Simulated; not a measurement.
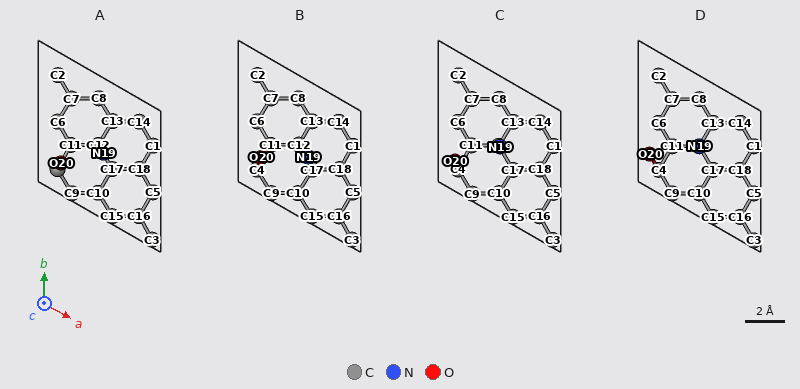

4 geometries from one relaxation of a slab of composition C18NO, in shuffled order. A ball-and-stick model of the cell of the calculation, outlined in the plane, without the vacuum (origin shifted), seen along the c axis.

It is NO on graphene monolayer, set down by a guess. The run was meant to prepare an end point of a later path (dissociation) calculation, from a guessed geometry; whether the relaxed structure still is that end point isn't judged here.

Level of theory: DFT LDA, scalar-relativistic, plane waves, PAW. (plane-wave cutoff 420 eV; k-point mesh 2 × 2 × 1; occupations gaussian; smearing width 0.02 eV; collinear spin; atoms relaxed in a fixed cell; force threshold 0.03 eV/Å; at most 60 steps)

Put them in the order of the run, from the start to the converged end.

Answer. D, C, A, B. They are steps 0, 3, 5, 13, at +6.037 eV per cell of the calculation, +2.395 eV per cell of the calculation, +1.240 eV per cell of the calculation relative to the last. Over 12 accepted moves (13 points after the start) the energy falls by 6.037 eV per cell of the calculation. Largest force component: 8.8 eV/Å at the start, 0.024 eV/Å at the end. The line search rejected the trial step at point 8 of the run, counted from 0. The largest moves relative to the structure's centre, 0.74 Å, are those of N19 and O20. N19 goes within the plane. Largest moves by element: N 0.74 Å, O 0.74 Å, C 0.31 Å. The cell stays as it was. Some distances before and after: C3–O20 1.669 → 2.371 Å, C17–N19 2.061 → 1.459 Å, C11–O20 1.669 → 1.430 Å, C12–C17 1.424 → 1.499 Å. New near contacts form, among them: C17–N19 (2.06 → 1.46 Å). Among the angles between lasting bonds that change: C3–C4–O20 70.9° → 109.2°, C6–C11–O20 81.8° → 114.6°, C17–C12–N19 90.0° → 59.3°. The run took 76 s on 2 threads of INTEL(R) XEON(R) PLATINUM 8581C CPU @ 2.10GHz (Emerald Rapids) (shared host), peak memory 1 GiB.

Limits of the set-up: the periodic images lie only 7.4 Å apart, so the values are limited by the cell's size.
